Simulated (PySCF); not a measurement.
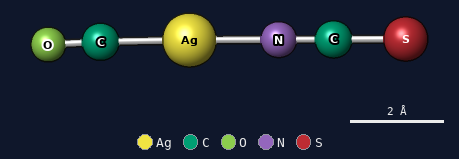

Starting structure of AgC$_{2}$NSO. The picture is a ball-and-stick view, seen at a tilt.

The start comes from GFN2-xTB.

All numbers below come from PBE0-D3(BJ)/def2-SVP geometry optimisation, gas phase (PySCF).

```xyz
6

Ag    0.0140    0.0219    0.7934
C     0.0080    0.0135    2.7216
O    -0.0165   -0.0207    3.8543
N     0.0057    0.0056   -1.1417
C    -0.0016   -0.0048   -2.3323
S    -0.0095   -0.0155   -3.8954
```

Q: What does the optimiser find from here?

A: After 3 geometry steps the energy has fallen by 5.27 kJ/mol. Largest force component: 1.4 eV/Å at the start, 0.019 eV/Å at the end. The largest moves after the best rigid fit, 0.063 Å, are those of C2 and S6. Largest moves by element: S 0.063 Å, C 0.063 Å, O 0.057 Å, N 0.032 Å, Ag 0.012 Å. Near-neighbour distances that change, for instance: Ag1–C2 1.928 → 1.983 Å, Ag1–N4 1.935 → 1.975 Å, C5–S6 1.563 → 1.595 Å, C2–O3 1.133 → 1.127 Å. The run took about 10 core-seconds on a shared host.

The structure at the end:

```xyz
6

Ag    0.0089    0.0137    0.8012
C     0.0039    0.0082    2.7838
O    -0.0098   -0.0111    3.9105
N     0.0048    0.0046   -1.1741
C    -0.0005   -0.0028   -2.3635
S    -0.0073   -0.0126   -3.9579
```

The end point in the same view:

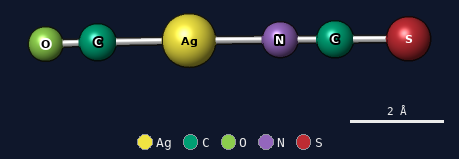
